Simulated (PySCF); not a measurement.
**One shape, several levels: triplet C2H3F**

We compute a comparison of 6 runs (UHF/STO-3G, UHF/3-21G, UB3LYP/6-31G*, U-wB97M-V/def2-TZVP, U-wB97X/def2-TZVP, UB2PLYP/def2-TZVP) of triplet C2H3F. 

The results are computed with PySCF 2.14.0.

2 further runs of the same task are left out: 2 set aside as unsound or not needed.

## Step 1: Starting point

The species is C2H3F (6 atoms), meant as a triplet with charge 0. As SMILES of the parent species, `C=CF`. The coordinates come from a PBE0-D4/def2-TZVP relaxation. That shape belongs to the parent species and isn't relaxed for this state.

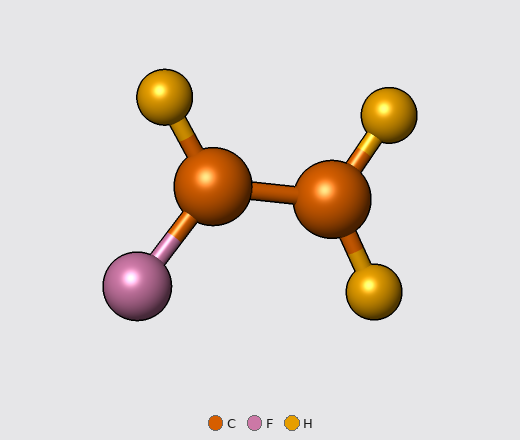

Viewed from a chosen angle; carbon orange, fluorine pink, hydrogen amber.

## Step 2: The energy at UHF/STO-3G (run 1)

Contents of input.xyz:

```xyz
6

C     -0.536200     0.076400    -0.442800
C      0.490000    -0.016300     0.376600
F      0.966200    -1.192400     0.795500
H     -1.043900    -0.803300    -0.816600
H     -0.880200     1.054100    -0.749700
H      1.046100     0.817400     0.790700
```

Contents of job.py:

```python
from pyscf import gto, scf

system = gto.Mole()
system.atom = 'input.xyz'
system.basis = 'sto-3g'
system.spin = 2
system.verbose = 3
system.max_memory = 1860
system.build()

calc0 = scf.UHF(system)
calc0.conv_tol = 1e-10
calc0.kernel()
if not calc0.converged:
    calc0 = calc0.newton().run(calc0.mo_coeff, calc0.mo_occ)

energy = calc0.e_tot
print(f'total energy: {energy:.8f} hartree')
```

Command:

```sh
$ OMP_NUM_THREADS=1 python job.py
```

Output:

```text
WARN: HOMO 0.202713725741692 >= LUMO -0.197515183323562

converged SCF energy = -174.394282518725  <S^2> = 2.0199029  2S+1 = 3.0132394
total energy: -174.39428252 hartree
```

Wall time 0.54 s (1 thread of Arm Neoverse V2, shared host); peak memory 0.1 GiB.

## Step 3: The energy at UHF/3-21G (run 2)

Contents of job.py:

```python
from pyscf import gto, scf

system = gto.M(
    atom='''
C     -1.013271     0.144375    -0.836771
C      0.925966    -0.030803     0.711671
F      1.825853    -2.253309     1.503277
H     -1.972685    -1.518017    -1.543150
H     -1.663337     1.991960    -1.416728
H      1.976842     1.544662     1.494206
''',
    basis='3-21g',
    unit='bohr',
    verbose=4,
    max_memory=1860,
    charge=0,
    spin=2,
)

hf = scf.UHF(system)
hf.conv_tol = 1e-10
hf.kernel()
if not hf.converged:
    hf = hf.newton().run(hf.mo_coeff, hf.mo_occ)

etot = hf.e_tot
print('Final energy', etot)
```

Command:

```sh
$ OMP_NUM_THREADS=1 python job.py
```

Output:

```text
PySCF version 2.14.0

[... 41 lines left out ...]
WARN: HOMO 0.0997744919060968 >= LUMO -0.254579020898736
[... 50 lines left out ...]
converged SCF energy = -175.780632564317  <S^2> = 2.0198374  2S+1 = 3.0131959
Final energy -175.78063256431741
```

It took 0.56 s on 1 thread of Arm Neoverse V2, shared host; peak memory 0.1 GiB.

Runs 3 to 5 aren't shown in full; the table further down has their settings and results.

## Step 4: The energy at UB2PLYP/def2-TZVP (run 6)

Contents of geometry.xyz:

```xyz
6
C2H3F
C     -0.536200     0.076400    -0.442800
C      0.490000    -0.016300     0.376600
F      0.966200    -1.192400     0.795500
H     -1.043900    -0.803300    -0.816600
H     -0.880200     1.054100    -0.749700
H      1.046100     0.817400     0.790700
```

Contents of run.py:

```python
from pyscf import gto, dft, mp

system = gto.M(
    atom='geometry.xyz',
    verbose=4,
    basis='def2-tzvp',
    max_memory=1860,
    spin=2,
)

ks = dft.UKS(system)
ks.xc = '0.53*HF + 0.47*B88, 0.73*LYP'
ks.conv_tol = 1e-10
ks.grids.level = 5
ks.kernel()
if not ks.converged:
    ks = ks.newton().run(ks.mo_coeff, ks.mo_occ)

pt = mp.MP2(ks, frozen=3).run()
e_final = ks.e_tot + 0.27 * pt.e_corr
print('PT2 part  %.8f' % (0.27 * pt.e_corr))
print('E = %.10f Eh' % e_final)
```

Command:

```sh
$ OMP_NUM_THREADS=1 python run.py
```

Output:

```text
PySCF version 2.14.0

[... 57 lines left out ...]
WARN: HOMO -0.00011256222604672 >= LUMO -0.286620890114651
[... 46 lines left out ...]
converged SCF energy = -177.432439523819  <S^2> = 2.0113426  2S+1 = 3.0075523
[... 1 line left out ...]
******** <class 'pyscf.mp.ump2.UMP2'> ********
nocc = (np.int64(10), np.int64(8)), nmo = (108, 108)
frozen orbitals 3
E(UMP2) = -178.055587655128  E_corr = -0.623148131309525
E(SCS-UMP2) = -178.044184579187  E_corr = -0.611745055368348
E_corr(same-spin) = -0.156960810234326
E_corr(oppo-spin) = -0.466187321075199
PT2 part  -0.16825000
E = -177.6006895193 Eh
```

Wall time 31 s (1 thread of Arm Neoverse V2, shared host); peak memory 0.6 GiB.

## Step 5: All runs side by side

```
run                                level  integration grid  nlc grid  energy (Eh)  dipole moment (D)  HOMO energy (eV)  LUMO energy (eV)  wall time
  1                           UHF/STO-3G                 –         –  -174.394283               0.95             -4.89              4.82     0.54 s
  2                            UHF/3-21G                 –         –  -175.780633               1.88             -6.64              1.34     0.56 s
  3  UB3LYP/6-31G* (spherical functions)                 5         –  -177.645678               1.18             -2.46                 –       11 s
  4                  U-wB97M-V/def2-TZVP                 5         1  -177.660950               1.28             -5.31             -2.08    1.9 min
  5                    U-wB97X/def2-TZVP                 5         –  -177.685368               1.34             -5.52             -2.03       42 s
  6                    UB2PLYP/def2-TZVP                 5         –  -177.600690               1.49             -4.50             -2.40       31 s
```

## Step 6: Summary of results

| quantity | value |
| --- | --- |
| run 6: total energy | -177.60069 Eh |
| run 6: dipole moment (SCF part) | 1.49 D |
| run 6: HOMO energy (SCF part's orbitals) (highest over α and β) | -4.50 eV |
| run 6: LUMO energy (SCF part's orbitals) (lowest over α and β) | -2.40 eV |
| run 6: ⟨S²⟩ | 2.011 |

**Reading.** The dipole moment (its size) runs from 0.95 D (UHF/STO-3G) to 1.88 D (UHF/3-21G). Totals of different functionals can't be ranked against each other. In run 1 the basis is minimal, so the values are rough. All runs together took 3.3 min, the longest 1.9 min.
